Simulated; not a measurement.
# 2H-MoS₂ 5 layers, 2H (AA'): electron bands in an electric field

2H-MoS₂ 5 layers, 2H (AA'); a = 3.150 Å in the plane. Computed with PBE (a plane-wave cutoff of 420 eV and 18 × 18 × 1 k-points). The field stands at right angles to the layer. Each panel has its zero at its own valence-band top.

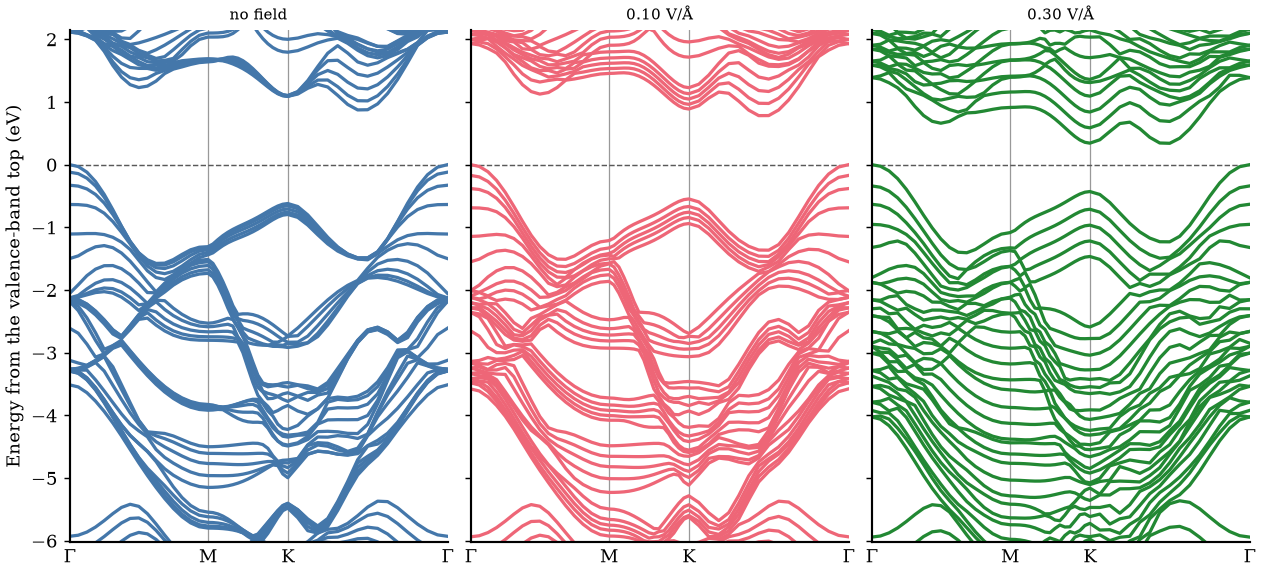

| field | gap on the path (eV) | smallest vertical gap (eV) | valence top | conduction bottom |
| --- | --- | --- | --- | --- |
| no field | 0.87 | 1.71 | Γ | between K and Γ (about 44 % of the way from K) |
| 0.10 V/Å | 0.78 | 1.44 | Γ | between K and Γ (about 44 % of the way from K) |
| 0.30 V/Å | 0.34 | 0.77 | Γ | between Γ and K (about 50 % of the way from Γ) |

The gap on this path is largest with no field, 0.87 eV, and smallest with 0.30 V/Å, 0.34 eV. Gaps from PBE tend to fall short of measured ones, often by a third or more. The run leaves out spin–orbit coupling, which splits some of these bands by up to a few tenths of an eV.

Measured cost of the runs behind these results (PBE-D3(BJ), MoS2, 15 atoms, k-mesh 18×18×1, cutoff 420 eV), all on 4 threads of Arm Neoverse V1, shared host:

| run | runs | wall time |
| --- | --- | --- |
| SCF, bands and DOS | 1 | 86 s |
| SCF and bands | 2 | 88 s to 1.7 min each |
